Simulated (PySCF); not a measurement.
Excited-state calculation, with input and output: C6H16Si

- system: C6H16Si, SMILES CC[SiH](CC)CC
- method: TDDFT CAM-B3LYP/def2-SVPD, vertical, gas phase, core orbitals frozen in the response (PySCF 2.14.0)

The geometry comes from this level: PBE0-D3(BJ)/def2-SVP.

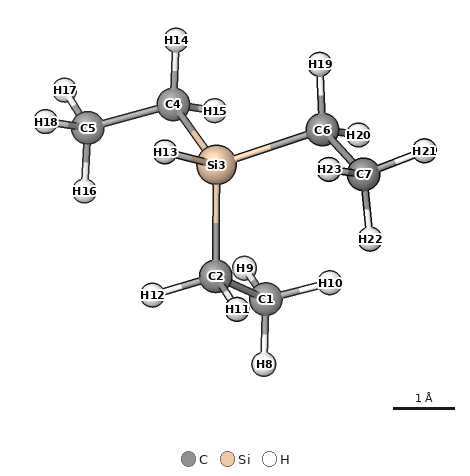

**Figure 1.** The structure as given in the input (ball-and-stick view, seen at a tilt; atoms are numbered from 1 in the order of the input). Bond lengths as drawn: C–C 1.53 Å, C–H 1.10 Å, C–Si 1.89 Å and H–Si 1.50 Å.

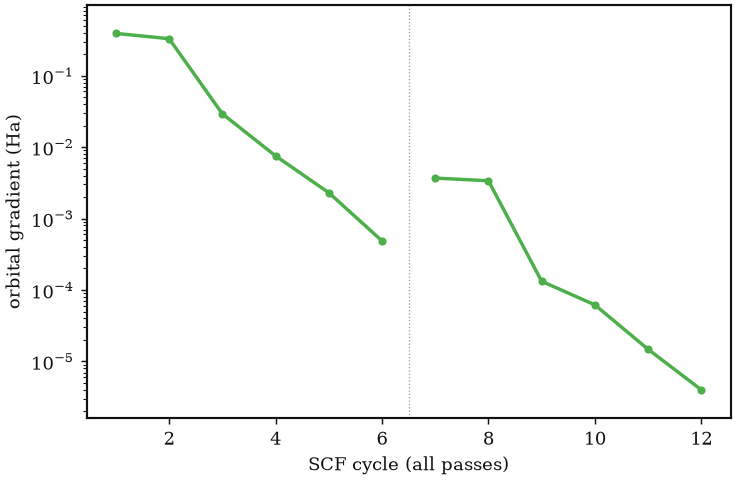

**Figure 2.** Convergence of the self-consistent field: orbital gradient against the SCF cycle. The dotted line marks the change from a coarse to the final integration grid. The first 6 cycles use a coarse grid, the final grid takes over at cycle 7, and the field converges after 12 cycles in all.

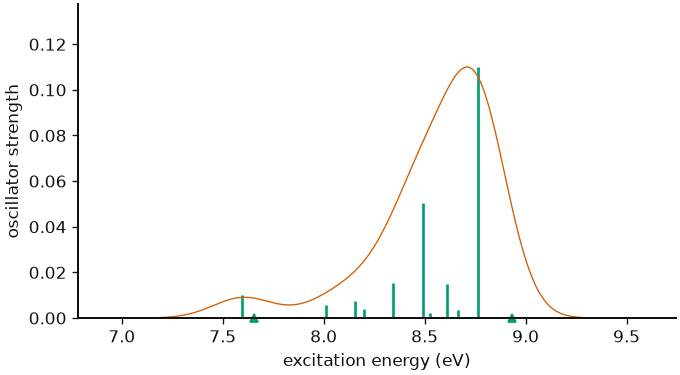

**Figure 3.** Computed excitations as sticks (degenerate states added up, dark ones marked on the axis), with a Gaussian envelope of 0.35 eV full width at half maximum, scaled to the tallest. Of the 12 states the lowest lies at 7.60 eV (f = 0.010); the strongest line is at 8.76 eV, or 141 nm (f = 0.110).

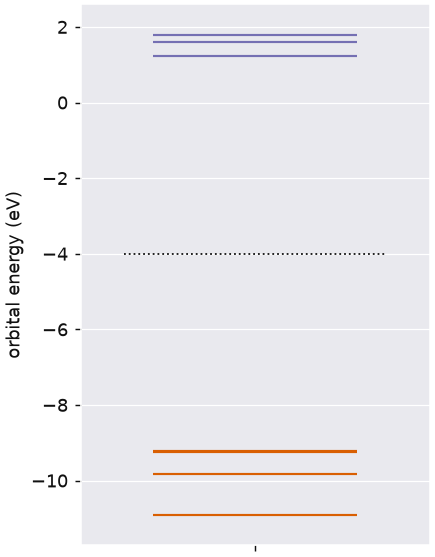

**Figure 4.** Orbital energies near the frontier; the dotted line parts filled from empty levels, and levels within 0.02 eV of each other stand side by side. Highest filled −9.22 eV, lowest empty 1.22 eV, 10.44 eV apart.

These pictures come from the run below.

### Input file
```
{"job": {"kind": "uv", "xc": "CAM-B3LYP", "basis": "def2-SVPD", "nstates": 12, "ntriplets": 4}, "charge": 0, "multiplicity": 1}
C     -1.691679    -1.390604     0.911326
C     -0.550371    -0.517530     1.425092
Si     0.440229     0.345228     0.063163
C     -0.671883     1.497602    -0.941615
C     -1.382926     2.568921    -0.120504
C      1.249007    -0.926017    -1.078782
C      2.172288    -1.915106    -0.373952
H     -2.245360    -1.874092     1.732029
H     -2.422276    -0.805331     0.329645
H     -1.325185    -2.193813     0.251682
H      0.151753    -1.116783     2.030866
H     -0.935791     0.257657     2.110334
H      1.518268     1.162493     0.719537
H     -0.050016     1.962905    -1.726673
H     -1.408197     0.875191    -1.481158
H     -2.051936     2.124923     0.634204
H     -1.999370     3.231191    -0.749201
H     -0.665475     3.206725     0.420501
H      1.800485    -0.372458    -1.859158
H      0.445337    -1.463950    -1.612991
H      2.640361    -2.619767    -1.079794
H      1.628861    -2.517571     0.371685
H      2.986065    -1.398857     0.160364
```

The first line tells a small driver script what to run in PySCF; the rest is the geometry in Å.

### The program's output
```
coarse grid: 18064 points
cycle   1  E = -527.2573593682  dE =  3.004e-01  |g| = 3.894e-01  |ddm| = 6.272e+00
cycle   2  E = -527.2717490871  dE = -1.439e-02  |g| = 3.287e-01  |ddm| = 9.671e-01
cycle   3  E = -527.2998353904  dE = -2.809e-02  |g| = 2.923e-02  |ddm| = 4.412e-01
cycle   4  E = -527.3000921960  dE = -2.568e-04  |g| = 7.531e-03  |ddm| = 7.203e-02
cycle   5  E = -527.3001071822  dE = -1.499e-05  |g| = 2.299e-03  |ddm| = 1.967e-02
cycle   6  E = -527.3001085906  dE = -1.408e-06  |g| = 4.870e-04  |ddm| = 4.180e-03
final grid: 165128 points
cycle   7  E = -527.3874436487  dE = -4.066e-05  |g| = 3.682e-03  |ddm| = 7.746e-02
cycle   8  E = -527.3874443830  dE = -7.342e-07  |g| = 3.379e-03  |ddm| = 1.229e-02
cycle   9  E = -527.3874473285  dE = -2.945e-06  |g| = 1.324e-04  |ddm| = 4.342e-03
cycle  10  E = -527.3874473345  dE = -6.020e-09  |g| = 6.190e-05  |ddm| = 6.805e-04
cycle  11  E = -527.3874473355  dE = -1.017e-09  |g| = 1.481e-05  |ddm| = 1.343e-04
cycle  12  E = -527.3874473356  dE = -6.514e-11  |g| = 4.011e-06  |ddm| = 3.528e-05
converged SCF energy = -527.3874473356

Static polarisability (au): isotropic 100.433, principal 90.854 99.226 111.219

Singlet excitations
state   eV       nm        f      main configurations
  1   7.5971    163.2   0.01019   H->L 0.82, H-1->L+1 0.09
  2   7.6563    161.9   0.00106   H-1->L 0.71, H->L+1 0.13
  3   8.0098    154.8   0.00563   H-1->L+1 0.53, H-2->L 0.18, H->L+2 0.10
  4   8.1529    152.1   0.00730   H->L+1 0.48, H-1->L+2 0.30
  5   8.2021    151.2   0.00408   H->L+2 0.74, H-1->L+1 0.11
  6   8.3452    148.6   0.01554   H-1->L+2 0.47, H->L+1 0.21, H-1->L 0.16
  7   8.4909    146.0   0.05053   H-2->L 0.42, H->L+3 0.19, H-1->L+1 0.10
  8   8.5282    145.4   0.00198   H-1->L+3 0.48, H-1->L+4 0.16, H-2->L+1 0.10
  9   8.6099    144.0   0.01486   H->L+3 0.59, H-2->L 0.19, H->L+4 0.08
 10   8.6651    143.1   0.00370   H-2->L+1 0.46, H-1->L+3 0.23
 11   8.7637    141.5   0.11002   H-2->L+2 0.71
 12   8.9308    138.8   0.00019   H-1->L+5 0.63, H->L+6 0.14

Triplet excitations (Tamm-Dancoff, eV): 7.3967 7.4887 7.7132 7.9916
```

### Results in brief

- outcome: converged
- total energy: −527.387447 hartree
- HOMO: −9.22 eV
- LUMO: 1.22 eV
- dipole moment: 0.57 D
- mean polarisability: 100.43 a.u.
- lowest singlet excitation: 7.60 eV
- hardware: 8 threads of AMD EPYC (Zen 5), 32 GiB of memory available, shared host
- wall time: 42 s (CPU time 1.8 min)
- peak memory: 1.8 GiB
